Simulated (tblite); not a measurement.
## Geometry relaxation, with input and output: AlCl (charge +1)

- system: AlCl, charge +1, multiplicity 2
- method: GFN2-xTB geometry optimisation, gas phase (tblite 0.8.0)

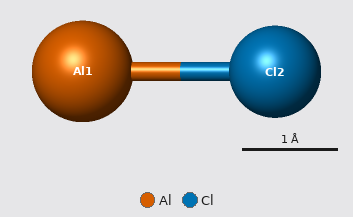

Fig. 1: The structure as given in the input (ball-and-stick view, seen at a tilt; atoms are numbered from 1 in the order of the input). Sticks mark near contacts. Bond lengths as drawn: Al–Cl 2.04 Å.

## Summary

- outcome: converged
- total energy: −139.7197 eV
- hardware: 1 CPU thread, shared host
- peak memory: 0.47 GiB

## Input
```
{"job": {"kind": "relax", "xc": "GFN2-xTB", "basis": "xTB"}, "charge": 1, "multiplicity": 2}
Al     0.541000     1.118200     0.005400
Cl    -0.767100     2.436400     0.851800
```

The first line tells a small driver script what to run in tblite; the rest is the geometry in Å.

Launch command:
```bash
OMP_NUM_THREADS=1 python <driver script> task.json out
```

## What the program printed
```
step      E/eV     max force
  0    -139.68613    1.101
  1    -139.71237    0.548
  2    -139.71937    0.120
  3    -139.71968    0.009
```

## Trajectory as extended XYZ (Å, eV, eV/Å), 4 frames, from step=0 to step=3
```
2
Properties=species:S:1:pos:R:3:forces:R:3 step=0 energy=-139.68613
Al    0.5410    1.1182    0.0054   -0.7060   0.7110   0.4570
Cl   -0.7671    2.4364    0.8518    0.7060  -0.7110  -0.4570
2
Properties=species:S:1:pos:R:3:forces:R:3 step=1 energy=-139.71237
Al    0.5309    1.1284    0.0119   -0.3510   0.3540   0.2270
Cl   -0.7570    2.4262    0.8453    0.3510  -0.3540  -0.2270
2
Properties=species:S:1:pos:R:3:forces:R:3 step=2 energy=-139.71937
Al    0.5209    1.1385    0.0184    0.0770  -0.0780  -0.0500
Cl   -0.7471    2.4161    0.8388   -0.0770   0.0780   0.0500
2
Properties=species:S:1:pos:R:3:forces:R:3 step=3 energy=-139.71968
Al    0.5227    1.1366    0.0172   -0.0060   0.0060   0.0040
Cl   -0.7489    2.4180    0.8400    0.0060  -0.0060  -0.0040
```

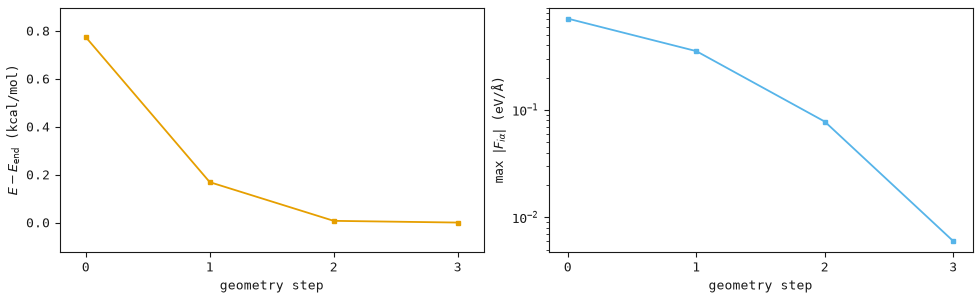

Fig. 2: Progress of the relaxation, step by step (steps are counted from 0).

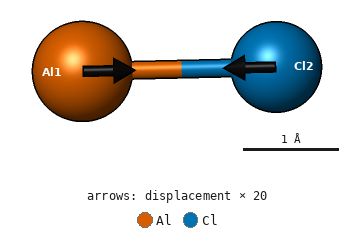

Fig. 3: The starting structure with the displacements as black arrows, magnified 20 times (ball-and-stick view, seen at a tilt). The two geometries are laid on each other by the best rigid fit. The largest moves after the best rigid fit, 0.028 Å, are those of Al1 and Cl2. Largest moves by element: Cl 0.028 Å, Al 0.028 Å. Among the contacts that change: Al1–Cl2 2.041 → 1.984 Å. Over 3 geometry steps the energy falls by 0.77 kcal/mol. The largest force component goes from 0.71 to 0.006 eV/Å. (Atoms are counted from 1 in the order of the input.)

Timing: a run of the GFN2-xTB geometry optimisation behind this (2 atoms in its input) took 0.01 s on one thread of Arm Neoverse V1. The machine was shared with other jobs, which can slow a run.
